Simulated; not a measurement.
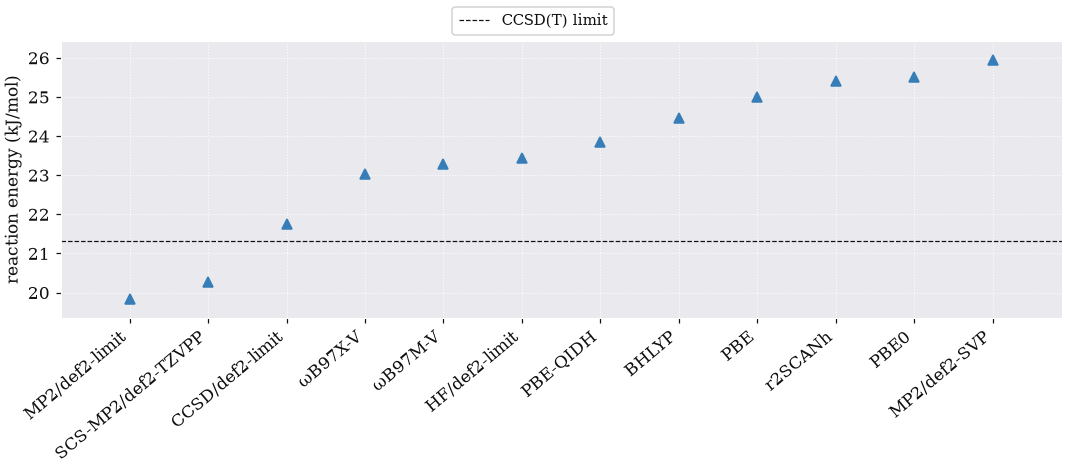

Electronic reaction energy of CH₅FO₂Si (C[Si](O)(O)F) + CH₇BOSi (BO[SiH2]C) → C₂H₈O₂Si (C[Si](C)(O)O) + BSiH₄OF (BO[SiH2]F) (SMILES in brackets) at several levels (functionals in def2-TZVPP unless a basis is named), isolated molecules at PBE0-D4 triple-zeta geometries, minima by their frequencies, no zero-point or thermal terms. The line is frozen-core CCSD(T) at the basis limit (MP2 extrapolated from triple and quadruple zeta, plus CCSD(T) less MP2 in a smaller set). PBE-QIDH holds a correlation term that converges slowly with the basis, so part of the distance to the limit is basis error. No dispersion term is added to PBE-QIDH, BHLYP, PBE, r2SCANh and PBE0. The distance of SCS-MP2/def2-TZVPP and MP2/def2-SVP to the limit includes basis error.

What range do the values span, the line included?

Answer. From 19.8 kJ/mol (MP2/def2-limit) to 25.9 kJ/mol (MP2/def2-SVP).

What do zero-point energy and temperature add?

Answer. Zero-point change −0.5 kJ/mol; at 298.15 K and 1 bar the CCSD(T) limit plus thermal terms gives an enthalpy of reaction of 21.4 and a free energy of 19.5 kJ/mol (harmonic PBE0-D4 modes, ideal gas).

Caveats: one conformer of each flexible molecule.
